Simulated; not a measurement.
## Electronic structure of ZrHgCl6 in real space

Input file:

```
crystal:
  lattice:
    - [4.2834673112, 0.0, 0.0]
    - [0.0, 4.2834673112, 0.0]
    - [0.0, 0.0, 9.5409508963]
  atoms:
    - { symbol: Zr, position: [0.0, 0.0, 0.0] }
    - { symbol: Hg, position: [0.0, 0.0, 0.5] }
    - { symbol: Cl, position: [0.5, 0.5, 0.0] }
    - { symbol: Cl, position: [0.5, 0.5, 0.5] }
    - { symbol: Cl, position: [0.5, 0.0, 0.1921088069] }
    - { symbol: Cl, position: [0.5, 0.0, 0.8078911931] }
    - { symbol: Cl, position: [0.0, 0.5, 0.1921088069] }
    - { symbol: Cl, position: [0.0, 0.5, 0.8078911931] }
kpoints:
  mp_grid: { grid: [6, 6, 4] }
  band_path:
    path:
      - [0.0, 0.0, 0.0]
      - [0.0, 0.5, 0.0]
      - [0.5, 0.5, 0.0]
      - [0.0, 0.0, 0.5]
      - [0.0, 0.5, 0.5]
      - [0.5, 0.5, 0.5]
    npoints: 1
hamiltonian:
  xc: r2scan
  dispersion: rvv10
scf:
  occupations: { method: fermi_dirac, width: 0.03 }
  n_extra_bands: 6
output:
  forces: true
  stress: true
  eigenvalues: true
  write_density: true
  write_potential: true
  elf: true
  volumetric_format: npy
```

Run with:

```sh
dft run input.yaml --threads 4 --pin off --max-ram 4608MiB --backend cpu --events-out ev --progress --plain --runs-dir out
```

Below, planes, directions and counts refer to the conventional cell (a = 4.28 Å, b = 4.28 Å, c = 9.54 Å, α = 90.00°, β = 90.00°, γ = 90.00°).

Space group P4/mmm; a cell that goes back to a database of computed crystals (as listed there, or changed since), not necessarily the ambient phase; started from the AlSiNi6-123 prototype, which need not be the ambient phase.

Level of theory: DFT, r2SCAN+rVV10, plane waves, PAW.

Core electrons are frozen (PAW), and the valence fields are smoothed inside the atomic spheres.

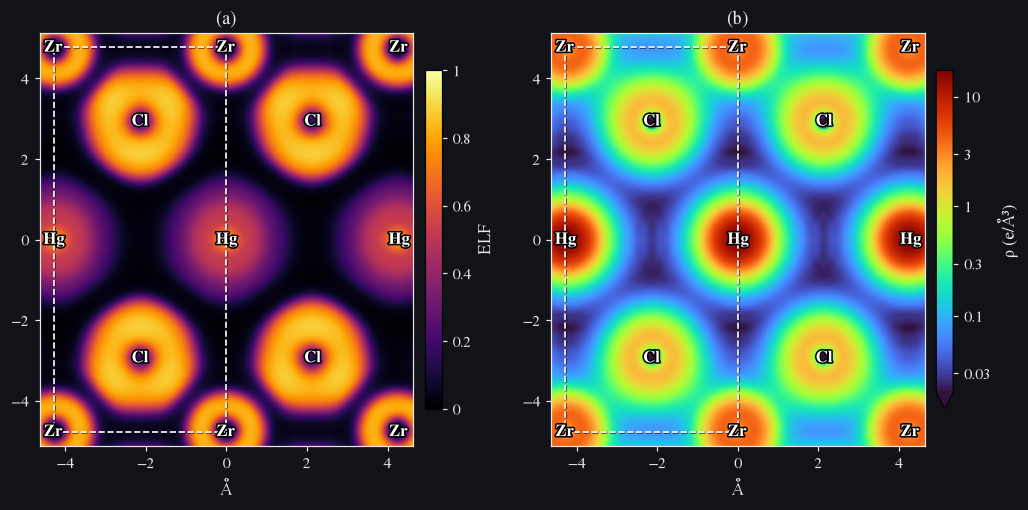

Figure 1. (a) ELF; (b) valence electron density on the (100) plane of the conventional cell.

Q: What do the fields say about this system?

A:
- Atoms in the plane: Zr, Hg and Cl.
- Zr–Cl (2.82 Å): ρ at the midpoint is about 0.26 e/Å³; the ELF peaks at about 0.90 in the valence shell of Cl, 0.8 Å from its nucleus, and is about 0.35 at the midpoint.
- Between the atoms the lowest density in this plane is 0.02 e/Å³.
- The features right at Zr and Hg lie inside the PAW spheres, where the map follows smoothed inner orbitals and isn't to be read closely.

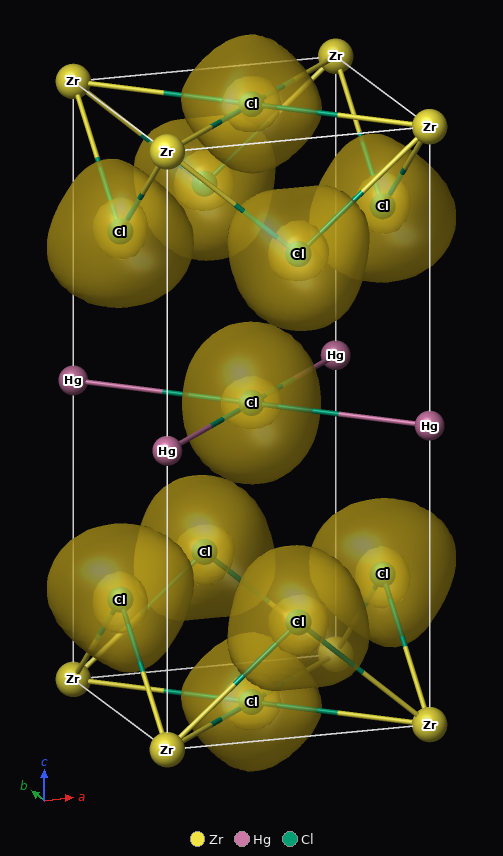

Figure 2. Isosurface of the ELF at 0.75 (yellow), seen slightly off an axis. Only the valence region is drawn (cores and ρ < 0.01 e/Å³ removed). Sticks mark near contacts.

Q: What do the ELF domains correspond to?

A: The surface consists of six regions wrapped around Cl (the valence shell of each), counted in one cell of 8 atoms. Regions shared between cells count once. Profiles from the grid: Hg–Cl (3.03 Å): the ELF is about 0.15 at the midpoint (no shared electron pair shows on this line).

Time and hardware: the r2SCAN+rVV10 single point behind this (8 atoms in its input) needed 16 s on 4 threads of Arm Neoverse V1, with a peak memory of 1.1 GiB. The host was shared with other jobs. The program was a development build.
